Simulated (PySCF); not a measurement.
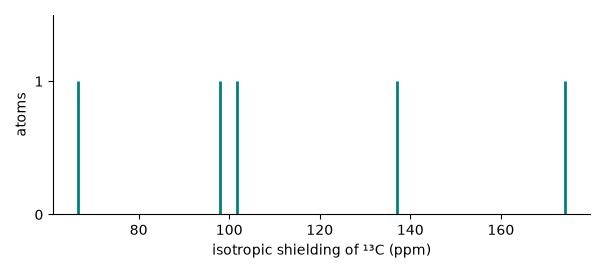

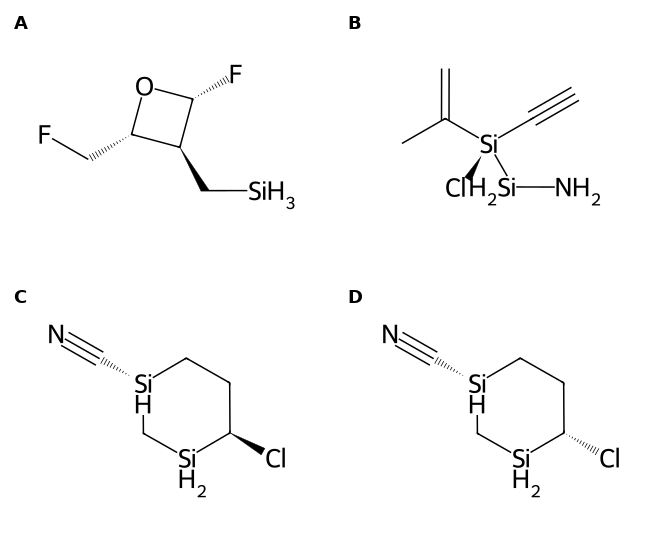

The sticks are computed shieldings of one of the molecules, for one fixed geometry (GFN2-xTB) with near-equal lines merged to their mean. Low shielding means a high chemical shift. Method: GIAO PBE0/pcSseg-1 NMR shielding, non-relativistic, gas phase (PySCF 2.14.0).

> Match the spectrum to a structure.

A, `FC[C@@H]1O[C@H](F)[C@H]1C[SiH3]`. Its 5 C atoms give lines at 66.5, 98.0, 101.8, 137.0, 174.2 ppm.

The geometry is semi-empirical. Around Si such bond lengths and angles can be off by a tenth of an ångström or more and by several degrees, and values that hang on the shape move with them.

Cost: 4 timed runs behind this (PBE0/pcSseg-1 NMR shielding; inputs of 19 atoms) took 75 s to 1.9 min of wall time each, on one thread of Arm Neoverse N1. The hosts were shared with other jobs, which can slow a run.
